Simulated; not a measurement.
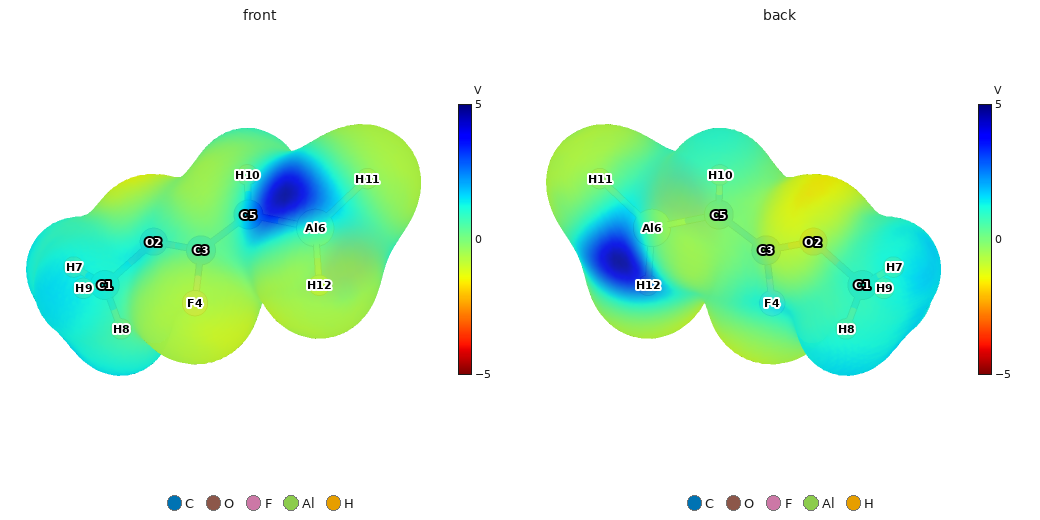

The picture shows: C3H6AlFO (SMILES COC(F)=[CH][AlH2]). The electrostatic potential painted on the density surface at 0.004 e/bohr³, seen from the front and from behind; the colour scale runs from red (negative) to blue (positive).

Theory: RKS CAM-B3LYP-D4/6-31G.

The calculation's input:

```
crystal:
  periodic: [false, false, false]
  atoms:
    - { symbol: C, position_ang: [-1.5124, 0.9301, -1.68] }
    - { symbol: O, position_ang: [-0.2816, 0.5014, -1.3029] }
    - { symbol: C, position_ang: [-0.0647, 0.008, -0.0355] }
    - { symbol: F, position_ang: [-0.9601, -0.0282, 0.8921] }
    - { symbol: C, position_ang: [1.1912, -0.4286, 0.2717] }
    - { symbol: Al, position_ang: [1.6535, -1.1297, 2.067] }
    - { symbol: H, position_ang: [-1.4915, 1.3221, -2.7413] }
    - { symbol: H, position_ang: [-2.2684, 0.1734, -1.6172] }
    - { symbol: H, position_ang: [-1.8619, 1.8427, -1.004] }
    - { symbol: H, position_ang: [1.9812, -0.3788, -0.4264] }
    - { symbol: H, position_ang: [3.1332, -1.6387, 2.3849] }
    - { symbol: H, position_ang: [0.5587, -1.2287, 3.2256] }
basis:
  gaussian: { orbitals: "6-31G" }
hamiltonian:
  xc: cam_b3lyp
  dispersion: d4
relax:
  f_tol: 0.015
  max_steps: 40
output:
  orbitals: {}
```

Run with:

```sh
dft run input.yaml --threads 1 --pin off --max-ram 2048MiB --backend cpu --events-out ev --progress --plain --runs-dir out
```

The fields are those of the relaxed geometry.

> Where is the surface potential most negative and most positive?

The most negative region (about −1.5 V) lies over O2, the most positive (about +4.4 V) over Al6. O2 is a likely acceptor of a hydrogen bond.

Cost: the CAM-B3LYP-D4/6-31G relaxation behind this (12 atoms in its input) needed 43 s of wall time on one thread of Arm Neoverse V2, with a peak memory of 0.19 GiB. The host was shared with other jobs. The program was a development build.
